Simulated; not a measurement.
## Geometry relaxation, with input and output: ZrTaBiSiO8 (part 1 of 6)

- system: ZrTaBiSiO8 (P1, 24 atoms in the cell)
- method: DFT PBE, scalar-relativistic, plane waves, PAW, no spin polarisation

The structure was built on a prototype by a generator; it need not be a known phase. The run did not end well. It belongs to a series of runs on one base structure; here: elements placed on the fluorite lattice with like neighbours.

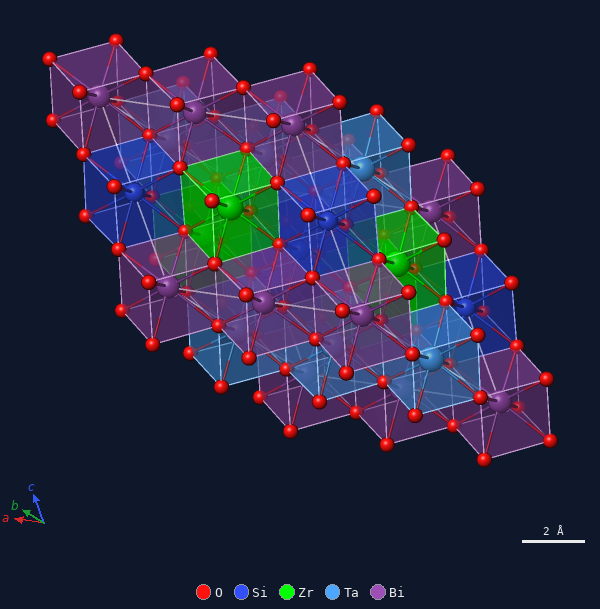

*The input geometry (polyhedral view of the cell of the calculation, set on other vectors, seen at an oblique angle; polyhedra are completed across the faces of the cell). An atom can appear more than once, as a periodic image.*

Input file
```yaml
crystal:
  lattice:
    - [-4.76083032, 4.76083032, 0.0]
    - [-4.76083032, 0.0, 4.76083032]
    - [0.0, 4.76083032, 4.76083032]
  atoms:
    - { symbol: O, position: [0.8699477363, 0.8841529801, 0.3731440153] }
    - { symbol: O, position: [0.3768524624, 0.8747202018, 0.3762456628] }
    - { symbol: O, position: [0.8731903148, 0.3699334053, 0.3761377004] }
    - { symbol: O, position: [0.8741417559, 0.8765845127, 0.879628984] }
    - { symbol: O, position: [0.3784636318, 0.3704753164, 0.3755881254] }
    - { symbol: O, position: [0.3800885436, 0.8720642287, 0.8713572688] }
    - { symbol: O, position: [0.8750212395, 0.3764829657, 0.8746292072] }
    - { symbol: O, position: [0.3709148122, 0.3696757727, 0.8843272512] }
    - { symbol: O, position: [0.6265403317, 0.6248849506, 0.123780825] }
    - { symbol: O, position: [0.1276652694, 0.6275922968, 0.1233048037] }
    - { symbol: O, position: [0.62546734, 0.1253258948, 0.1237601871] }
    - { symbol: O, position: [0.6226637612, 0.6218858121, 0.6288188668] }
    - { symbol: O, position: [0.1246553876, 0.1262533736, 0.1216574629] }
    - { symbol: O, position: [0.1305827899, 0.6208050879, 0.6247874404] }
    - { symbol: O, position: [0.6210495867, 0.1294413506, 0.6272147929] }
    - { symbol: O, position: [0.1189451375, 0.1264632372, 0.6250410064] }
    - { symbol: Si, position: [0.9969269877, 0.5024897398, 0.4995217434] }
    - { symbol: Si, position: [0.5034966547, 0.5020298335, 0.4972893095] }
    - { symbol: Zr, position: [0.0001209105, 0.9999131445, 0.4951941597] }
    - { symbol: Zr, position: [0.4989898814, 0.0016436122, 0.5019376765] }
    - { symbol: Ta, position: [0.4941375907, 0.0003100035, 0.9996071762] }
    - { symbol: Ta, position: [0.4939380628, 0.5006913939, 0.0040522863] }
    - { symbol: Bi, position: [0.9982092966, 0.9964854321, 0.0055246287] }
    - { symbol: Bi, position: [0.0021490944, 0.4963954173, 0.9928579073] }
  symmetry: { detect: false }
basis:
  ecutwfc: 420
kpoints:
  mp_grid: { grid: [2, 2, 2], shift: [0.5, 0.5, 0.5] }
hamiltonian:
  xc: pbe
scf:
  occupations: { method: gaussian, width: 0.1 }
  lower_state_search: "off"
output:
  forces: true
  stress: true
  eigenvalues: true
relax:
  adjacent_minimum: "off"
  f_tol: 0.04
  max_steps: 50
  cell: { stress_tol: 0.3 }
```

Hardware: 4 threads of Intel Xeon (Granite Rapids), 192 GiB of memory available, shared host.

Launch command:
```bash
dft run input.yaml --threads 4 --pin off --max-ram 9216MiB --backend cpu --events-out ev --progress --plain --runs-dir out
```

Log
```
Engine: dft, x86_64-unknown-linux-gnu
Pseudopotentials: kind: paw
Pseudopotential: O, paw, valence charge 6, recommended cutoff 420 eV (normal), O.paw
Pseudopotential: Si, paw, valence charge 4, recommended cutoff 420 eV (normal), Si.paw
Pseudopotential: Zr, paw, valence charge 12, recommended cutoff 420 eV (normal), Zr.paw
Pseudopotential: Ta, paw, valence charge 13, recommended cutoff 420 eV (normal), Ta.paw
Pseudopotential: Bi, paw, valence charge 15, recommended cutoff 420 eV (normal), Bi.paw
Functional definition: PBE
  parameter kappa = 0.804
  parameter beta = 0.06672455060314922
  exchange = pbe_x(kappa = kappa, mu = beta*pi^2/3)
  correlation = pbe_c(beta = beta)
Crystal: 24 atoms, lattice volume = 215.813 Å³
Basis set: ecut = 420 eV, 4279 PW (Γ), exchange–correlation on 96×96×96 points (8 copies of the dense FFT grid, shifted against one another)
Bands: 116, of which v1, the nominal top of the filled ones, is band 92 counted from 1 (91 counted from 0)
Symmetry: 1 space group operations
k-points: 4 of 8 (time reversal used)
Non-local potential: O, projectors of the file, l = 0: 2, l = 1: 2, l = 2: 1
Non-local potential: Si, projectors of the file, l = 0: 2, l = 1: 2, l = 2: 2
Non-local potential: Zr, projectors of the file, l = 0: 3, l = 1: 2, l = 2: 2, l = 3: 2
Non-local potential: Ta, projectors of the file, l = 0: 3, l = 1: 2, l = 2: 2, l = 3: 1
Non-local potential: Bi, projectors of the file, l = 0: 2, l = 1: 2, l = 2: 2, l = 3: 2
PAW form: soft (Blöchl's): semilocal exchange-correlation on the pseudo side does not see the compensation charge
PAW one-centre angular grid: O, 110 points (default); XC on 64 Gauss nodes
PAW one-centre angular grid: Si, 110 points (default); XC on 64 Gauss nodes
PAW one-centre angular grid: Zr, 590 points (default); XC on 64 Gauss nodes
PAW one-centre angular grid: Ta, 590 points (default); XC on 64 Gauss nodes
PAW one-centre angular grid: Bi, 590 points (default); XC on 64 Gauss nodes
Initial density: superposition of atomic densities (neutral atoms: chi_scale 0, normalization atom), corrected by the library's trained network
Initial wavefunctions: pseudopotential atomic-orbital guess
Functional: x = pbe(κ = 0.804, μ = 0.2195149727645171), c = pbe(β = 0.06672455060314922)
SCF iter   1: F=—  HF=-63372.372116 eV  |F-HF|=—  |Δ(HF+E_count)|=         —  Δρ=1.25e-2  dr2=3.57e-1  ethr=1.77e-3  ⟨swp⟩=6.5  Hψ=1896  notcnv=0  defer=23
preconditioner: auto → LDOS  [metal: Δε(μ)=0.010 eV  Ē_g=16.745 eV  σ=0.100 eV  W_gap=0.06  n_scr=64 (ndim 8)  ℏωp=32.4 eV  f_vac=0.013  D(μ)=6.00/eV (n_scr^D=50)  β→1.0]
SCF iter   2: F=—  HF=-63372.347788 eV  |F-HF|=—  |Δ(HF+E_count)|=   2.43e-2  Δρ=9.51e-3  dr2=1.69e-1  ethr=1.94e-4  ⟨swp⟩=2.0  Hψ=792  notcnv=0  defer=67
SCF iter   3: F=—  HF=-63372.306688 eV  |F-HF|=—  |Δ(HF+E_count)|=   4.11e-2  Δρ=2.44e-3  dr2=1.72e-2  ethr=9.21e-5  ⟨swp⟩=2.0  Hψ=671  notcnv=0  defer=67
SCF iter   4: F=—  HF=-63372.304652 eV  |F-HF|=—  |Δ(HF+E_count)|=   2.04e-3  Δρ=1.19e-3  dr2=5.77e-3  ethr=9.36e-6  ⟨swp⟩=2.0  Hψ=582  notcnv=0  defer=67
SCF iter   5: F=—  HF=-63372.304015 eV  |F-HF|=—  |Δ(HF+E_count)|=   6.37e-4  Δρ=6.63e-4  dr2=1.60e-3  ethr=3.13e-6  ⟨swp⟩=2.0  Hψ=562  notcnv=0  defer=67
SCF iter   6: F=—  HF=-63372.303779 eV  |F-HF|=—  |Δ(HF+E_count)|=   2.36e-4  Δρ=2.92e-4  dr2=3.15e-4  ethr=8.70e-7  ⟨swp⟩=2.0  Hψ=593  notcnv=0  defer=67
SCF iter   7: F=—  HF=-63372.303720 eV  |F-HF|=—  |Δ(HF+E_count)|=   5.83e-5  Δρ=1.63e-4  dr2=9.84e-5  ethr=1.71e-7  ⟨swp⟩=2.0  Hψ=616  notcnv=0  defer=67
SCF iter   8: F=—  HF=-63372.303621 eV  |F-HF|=—  |Δ(HF+E_count)|=   9.97e-5  Δρ=8.36e-5  dr2=2.80e-5  ethr=5.35e-8  ⟨swp⟩=2.2  Hψ=624  notcnv=0  defer=61
SCF iter   9: F=—  HF=-63372.303615 eV  |F-HF|=—  |Δ(HF+E_count)|=   6.06e-6  Δρ=3.31e-5  dr2=3.99e-6  ethr=1.52e-8  ⟨swp⟩=2.0  Hψ=590  notcnv=0  defer=61
SCF iter  10: F=—  HF=-63372.303614 eV  |F-HF|=—  |Δ(HF+E_count)|=   6.27e-7  Δρ=1.42e-5  dr2=5.57e-7  ethr=2.17e-9  ⟨swp⟩=2.0  Hψ=630  notcnv=0  defer=61
SCF iter  11: F=-63372.303614 eV  HF=-63372.303614 eV  |F-HF|=5.10e-8  |Δ(HF+E_count)|=   7.54e-8  Δρ=5.30e-6  dr2=6.90e-8  ethr=5.43e-11  ⟨swp⟩=11.5  Hψ=2600  notcnv=0
SCF 1 converged in 11 iterations: F = -63372.303614 eV  dr2 = 6.90e-8
  greatest PAW one-centre occupation: 0.999 electrons in one spin orbital (limit 2), on the Ta atom at site 20 (counted from 0), in its partial waves of l = 0
relax step   1: F+E_penalty+E_count = -63372.30361376 eV  Δ(F+E_penalty+E_count) = +0.000e0 eV  max|allowed force component| = 4.516e0 eV/Å  Δτ_max = 0.0000 Å  P = +69.035 GPa  Ω = 215.813 Å³  (11 SCF iters, dr2 threshold 1.00e-7 eV, accepted)
Crystal: 24 atoms, lattice volume = 247.020 Å³
Basis set: ecut = 420 eV, 4897 PW (Γ), exchange–correlation on 96×96×96 points (8 copies of the dense FFT grid, shifted against one another)
Initial density: handed on by an earlier stage of this run
Initial wavefunctions: those handed on with the density
iter 1 solved again at ethr=1.83e-3 eV; its pass at ethr=3.10e-3 eV (dr2=3.37e0 eV) is discarded
SCF iter   1: F=—  HF=-63384.174312 eV  |F-HF|=—  |Δ(HF+E_count)|=         —  Δρ=3.06e-2  dr2=3.41e0  ethr=1.83e-3  ⟨swp⟩=4.5  Hψ=2649  notcnv=0
preconditioner: auto → Resta (q_TF=auto, 2.598 Å⁻¹)  ε∞=4.7  [insulator: Δε(μ)=0.721 eV  Ē_g=15.683 eV  σ=0.100 eV  W_gap=1.00  n_scr=64 (ndim 8)  ℏωp=30.3 eV  f_vac=0.038  D(μ)=0.00/eV (n_scr^D=0)  ε∞_Penn≈4.7]
SCF iter   2: F=—  HF=-63383.357184 eV  |F-HF|=—  |Δ(HF+E_count)|=   8.17e-1  Δρ=1.30e-2  dr2=5.90e-1  ethr=1.83e-3  ⟨swp⟩=5.2  Hψ=914  notcnv=0  defer=2
SCF iter   3: F=—  HF=-63383.237348 eV  |F-HF|=—  |Δ(HF+E_count)|=   1.20e-1  Δρ=6.29e-3  dr2=1.09e-1  ethr=3.20e-4  ⟨swp⟩=2.0  Hψ=699  notcnv=0  defer=51
SCF iter   4: F=—  HF=-63383.225048 eV  |F-HF|=—  |Δ(HF+E_count)|=   1.23e-2  Δρ=2.39e-3  dr2=1.25e-2  ethr=5.95e-5  ⟨swp⟩=2.0  Hψ=628  notcnv=0  defer=51
SCF iter   5: F=—  HF=-63383.229836 eV  |F-HF|=—  |Δ(HF+E_count)|=   4.79e-3  Δρ=1.05e-3  dr2=2.67e-3  ethr=6.81e-6  ⟨swp⟩=2.0  Hψ=640  notcnv=0  defer=51
SCF iter   6: F=—  HF=-63383.230609 eV  |F-HF|=—  |Δ(HF+E_count)|=   7.73e-4  Δρ=5.29e-4  dr2=7.58e-4  ethr=1.45e-6  ⟨swp⟩=2.0  Hψ=645  notcnv=0  defer=51
SCF iter   7: F=—  HF=-63383.230286 eV  |F-HF|=—  |Δ(HF+E_count)|=   3.23e-4  Δρ=1.49e-4  dr2=6.18e-5  ethr=4.12e-7  ⟨swp⟩=2.0  Hψ=652  notcnv=0  defer=68
SCF iter   8: F=—  HF=-63383.230397 eV  |F-HF|=—  |Δ(HF+E_count)|=   1.11e-4  Δρ=1.06e-4  dr2=2.44e-5  ethr=3.36e-8  ⟨swp⟩=2.0  Hψ=661  notcnv=0  defer=68
SCF iter   9: F=-63383.230400 eV  HF=-63383.230399 eV  |F-HF|=1.08e-6  |Δ(HF+E_count)|=   2.35e-6  Δρ=2.48e-5  dr2=1.10e-6  ethr=1.30e-9  ⟨swp⟩=12.8  Hψ=2778  notcnv=0
SCF 2 converged in 9 iterations: F = -63383.230400 eV  dr2 = 1.10e-6
[... from here on the iterations of each SCF are left out, up to the last one ...]
relax step   2: F+E_penalty+E_count = -63383.23040009 eV  Δ(F+E_penalty+E_count) = -1.093e1 eV  max|allowed force component| = 2.839e0 eV/Å  Δτ_max = 0.1091 Å  P = +13.729 GPa  Ω = 247.020 Å³  energy of the carried Pulay correction = -1.602e-1 eV  (9 SCF iters, dr2 threshold 2.40e-6 eV, accepted)
[... from here on the SCF iterations and repeated set-up lines of each step are left out, up to the last step ...]
SCF 3 converged in 9 iterations: F = -63385.570094 eV  dr2 = 2.14e-7
relax step   3: F+E_penalty+E_count = -63385.57009430 eV  Δ(F+E_penalty+E_count) = -2.340e0 eV  max|allowed force component| = 9.631e-1 eV/Å  Δτ_max = 0.1283 Å  P = -1.119 GPa  Ω = 259.949 Å³  energy of the carried Pulay correction = -2.204e-1 eV  (9 SCF iters, dr2 threshold 2.40e-6 eV, accepted)
SCF 4 converged in 8 iterations: F = -63385.950028 eV  dr2 = 4.87e-7
relax step   4: F+E_penalty+E_count = -63385.95002794 eV  Δ(F+E_penalty+E_count) = -3.799e-1 eV  max|allowed force component| = 1.120e0 eV/Å  Δτ_max = 0.0795 Å  P = -2.403 GPa  Ω = 261.388 Å³  energy of the carried Pulay correction = -2.269e-1 eV  (8 SCF iters, dr2 threshold 2.40e-6 eV, accepted)
SCF 5 converged in 8 iterations: F = -63386.829043 eV  dr2 = 1.12e-6
relax step   5: F+E_penalty+E_count = -63386.82904304 eV  Δ(F+E_penalty+E_count) = -8.790e-1 eV  max|allowed force component| = 1.471e0 eV/Å  Δτ_max = 0.2000 Å  P = -1.960 GPa  Ω = 261.228 Å³  energy of the carried Pulay correction = -2.262e-1 eV  (8 SCF iters, dr2 threshold 2.40e-6 eV, accepted)
SCF 6 converged in 8 iterations: F = -63387.867834 eV  dr2 = 9.26e-7
relax step   6: F+E_penalty+E_count = -63387.86783450 eV  Δ(F+E_penalty+E_count) = -1.039e0 eV  max|allowed force component| = 1.257e0 eV/Å  Δτ_max = 0.1949 Å  P = +0.008 GPa  Ω = 259.628 Å³  energy of the carried Pulay correction = -2.190e-1 eV  (8 SCF iters, dr2 threshold 2.40e-6 eV, accepted)
SCF 7 converged in 8 iterations: F = -63389.144862 eV  dr2 = 1.16e-6
relax step   7: F+E_penalty+E_count = -63389.14486247 eV  Δ(F+E_penalty+E_count) = -1.277e0 eV  max|allowed force component| = 1.372e0 eV/Å  Δτ_max = 0.2000 Å  P = +1.735 GPa  Ω = 258.791 Å³  energy of the carried Pulay correction = -2.152e-1 eV  (8 SCF iters, dr2 threshold 2.40e-6 eV, accepted)
SCF 8 converged in 8 iterations: F = -63390.801019 eV  dr2 = 1.62e-6
relax step   8: F+E_penalty+E_count = -63390.80101867 eV  Δ(F+E_penalty+E_count) = -1.656e0 eV  max|allowed force component| = 1.389e0 eV/Å  Δτ_max = 0.1955 Å  P = +2.665 GPa  Ω = 259.536 Å³  energy of the carried Pulay correction = -2.186e-1 eV  (8 SCF iters, dr2 threshold 2.40e-6 eV, accepted)
SCF 9 converged in 8 iterations: F = -63392.308018 eV  dr2 = 2.19e-6
relax step   9: F+E_penalty+E_count = -63392.30801800 eV  Δ(F+E_penalty+E_count) = -1.507e0 eV  max|allowed force component| = 1.407e0 eV/Å  Δτ_max = 0.2000 Å  P = +1.309 GPa  Ω = 262.862 Å³  energy of the carried Pulay correction = -2.336e-1 eV  (8 SCF iters, dr2 threshold 2.40e-6 eV, accepted)
SCF 10 converged in 8 iterations: F = -63393.024108 eV  dr2 = 1.54e-6
relax step  10: F+E_penalty+E_count = -63393.02410840 eV  Δ(F+E_penalty+E_count) = -7.161e-1 eV  max|allowed force component| = 7.885e-1 eV/Å  Δτ_max = 0.2000 Å  P = -0.647 GPa  Ω = 266.777 Å³  energy of the carried Pulay correction = -2.510e-1 eV  (8 SCF iters, dr2 threshold 2.40e-6 eV, accepted)
SCF 11 converged in 8 iterations: F = -63393.275969 eV  dr2 = 1.73e-6
relax step  11: F+E_penalty+E_count = -63393.27596872 eV  Δ(F+E_penalty+E_count) = -2.519e-1 eV  max|allowed force component| = 7.470e-1 eV/Å  Δτ_max = 0.2000 Å  P = +1.122 GPa  Ω = 268.582 Å³  energy of the carried Pulay correction = -2.589e-1 eV  (8 SCF iters, dr2 threshold 2.40e-6 eV, accepted)
SCF 12 converged in 7 iterations: F = -63393.368501 eV  dr2 = 1.32e-6
relax step  12: F+E_penalty+E_count = -63393.36850127 eV  Δ(F+E_penalty+E_count) = -9.253e-2 eV  max|allowed force component| = 4.410e-1 eV/Å  Δτ_max = 0.0411 Å  P = -0.133 GPa  Ω = 270.561 Å³  energy of the carried Pulay correction = -2.675e-1 eV  (7 SCF iters, dr2 threshold 2.40e-6 eV, accepted)
SCF 13 converged in 8 iterations: F = -63393.639823 eV  dr2 = 1.80e-6
relax step  13: F+E_penalty+E_count = -63393.63982298 eV  Δ(F+E_penalty+E_count) = -2.713e-1 eV  max|allowed force component| = 6.776e-1 eV/Å  Δτ_max = 0.2000 Å  P = -0.434 GPa  Ω = 271.992 Å³  energy of the carried Pulay correction = -2.737e-1 eV  (8 SCF iters, dr2 threshold 2.40e-6 eV, accepted)
SCF 14 converged in 8 iterations: F = -63393.629459 eV  dr2 = 8.84e-7
relax step  14: F+E_penalty+E_count = -63393.62945908 eV  Δ(F+E_penalty+E_count) = +1.036e-2 eV  max|allowed force component| = 3.874e-1 eV/Å  Δτ_max = 0.1942 Å  P = -0.034 GPa  Ω = 273.594 Å³  energy of the carried Pulay correction = -2.806e-1 eV  (8 SCF iters, dr2 threshold 2.40e-6 eV, rejected (line search))
SCF 15 converged in 10 iterations: F = -63393.740998 eV  dr2 = 3.90e-9
relax step  15: F+E_penalty+E_count = -63393.74099764 eV  Δ(F+E_penalty+E_count) = -1.012e-1 eV  max|allowed force component| = 4.078e-1 eV/Å  Δτ_max = 0.0971 Å  P = +0.421 GPa  Ω = 272.031 Å³  energy of the carried Pulay correction = -2.739e-1 eV  (10 SCF iters, accepted)
SCF 16 converged in 7 iterations: F = -63393.752363 eV  dr2 = 1.27e-6
relax step  16: F+E_penalty+E_count = -63393.75236322 eV  Δ(F+E_penalty+E_count) = -1.137e-2 eV  max|allowed force component| = 2.000e-1 eV/Å  Δτ_max = 0.0697 Å  P = +0.391 GPa  Ω = 272.354 Å³  energy of the carried Pulay correction = -2.753e-1 eV  (7 SCF iters, dr2 threshold 2.40e-6 eV, accepted)
SCF 17 converged in 6 iterations: F = -63393.757656 eV  dr2 = 1.66e-6
relax step  17: F+E_penalty+E_count = -63393.75765622 eV  Δ(F+E_penalty+E_count) = -5.293e-3 eV  max|allowed force component| = 8.369e-2 eV/Å  Δτ_max = 0.0341 Å  P = -0.515 GPa  Ω = 273.447 Å³  energy of the carried Pulay correction = -2.800e-1 eV  (6 SCF iters, dr2 threshold 2.40e-6 eV, accepted)
SCF 18 converged in 6 iterations: F = -63393.762638 eV  dr2 = 4.69e-7
relax step  18: F+E_penalty+E_count = -63393.76263795 eV  Δ(F+E_penalty+E_count) = -4.982e-3 eV  max|allowed force component| = 5.080e-2 eV/Å  Δτ_max = 0.0147 Å  P = +0.173 GPa  Ω = 272.885 Å³  energy of the carried Pulay correction = -2.776e-1 eV  (6 SCF iters, dr2 threshold 1.35e-6 eV, accepted)
SCF 19 converged in 7 iterations: F = -63393.761989 eV  dr2 = 1.34e-7
relax step  19: F+E_penalty+E_count = -63393.76198853 eV  Δ(F+E_penalty+E_count) = +6.494e-4 eV  max|allowed force component| = 4.221e-2 eV/Å  Δτ_max = 0.0197 Å  P = -0.079 GPa  Ω = 273.166 Å³  energy of the carried Pulay correction = -2.788e-1 eV  (7 SCF iters, dr2 threshold 1.61e-7 eV, accepted)
SCF 20 converged in 6 iterations: F = -63393.762827 eV  dr2 = 3.77e-8
relax step  20: F+E_penalty+E_count = -63393.76282719 eV  Δ(F+E_penalty+E_count) = -8.387e-4 eV  max|allowed force component| = 1.181e-2 eV/Å  Δτ_max = 0.0054 Å  P = +0.011 GPa  Ω = 273.095 Å³  energy of the carried Pulay correction = -2.785e-1 eV  (6 SCF iters, dr2 threshold 1.11e-7 eV, accepted)
SCF 21 converged in 8 iterations: F = -63395.122466 eV  dr2 = 5.94e-9
relax step  21: F+E_penalty+E_count = -63395.12246573 eV  Δ(F+E_penalty+E_count) = -1.360e0 eV  max|allowed force component| = 3.405e-2 eV/Å  Δτ_max = 0.0000 Å  P = +5.952 GPa  Ω = 273.095 Å³  stress off target by 9.80e0 GPa  SCF on the basis re-selected at this cell (its energy is not comparable with the rows above)  (8 SCF iters)
SCF 22 converged in 7 iterations: F = -63395.248113 eV  dr2 = 7.54e-7
relax step  22: F+E_penalty+E_count = -63395.24811278 eV  Δ(F+E_penalty+E_count) = -1.256e-1 eV  max|allowed force component| = 3.920e-1 eV/Å  Δτ_max = 0.0310 Å  P = +4.313 GPa  Ω = 275.906 Å³  energy of the carried Pulay correction = -1.304e-2 eV  (7 SCF iters, dr2 threshold 2.40e-6 eV, accepted)
SCF 23 converged in 8 iterations: F = -63395.389734 eV  dr2 = 9.18e-7
```

The PBE cell relaxation behind this (24 atoms in its input) lasted 2.5 min of wall time on 4 threads of Intel Xeon 6975P-C (Granite Rapids). The machine was shared, so the time is rough. The program was a development build.
